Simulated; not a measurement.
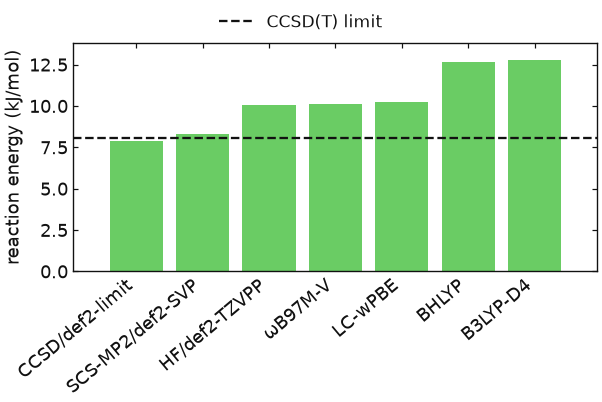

Electronic reaction energy of CH₆OSn (C[O][SnH3]) + SiNH₅ (N[SiH3]) → SnSiNH₇ ([SiH3][NH][SnH3]) + CH₄O (CO) (SMILES in brackets) at several levels (functionals in def2-TZVPP unless a basis is named), isolated molecules at PBE0-D4 triple-zeta geometries, minima by their frequencies, no zero-point or thermal terms. The line is frozen-core CCSD(T) at the basis limit (MP2 extrapolated from triple and quadruple zeta, plus CCSD(T) less MP2 in a smaller set). No dispersion term is added to LC-wPBE and BHLYP. The distance of SCS-MP2/def2-SVP to the limit includes basis error. Core potentials past Kr.

Which level comes closest to the line (CCSD(T) limit), and which misses most?

Answer. Closest CCSD/def2-limit (7.8 kJ/mol), against 8.0 kJ/mol; farthest B3LYP-D4 (12.8 kJ/mol).

What do zero-point energy and temperature add?

Answer. Zero-point change 0.8 kJ/mol; at 298.15 K and 1 bar the CCSD(T) limit plus thermal terms gives an enthalpy of reaction of 9.5 and a free energy of 6.2 kJ/mol (harmonic PBE0-D4 modes, ideal gas).

Caveats: outer-core shells are correlated without core-valence functions, which makes the correlated values less sure; spin-orbit coupling is left out, and with Sn it can shift these values.
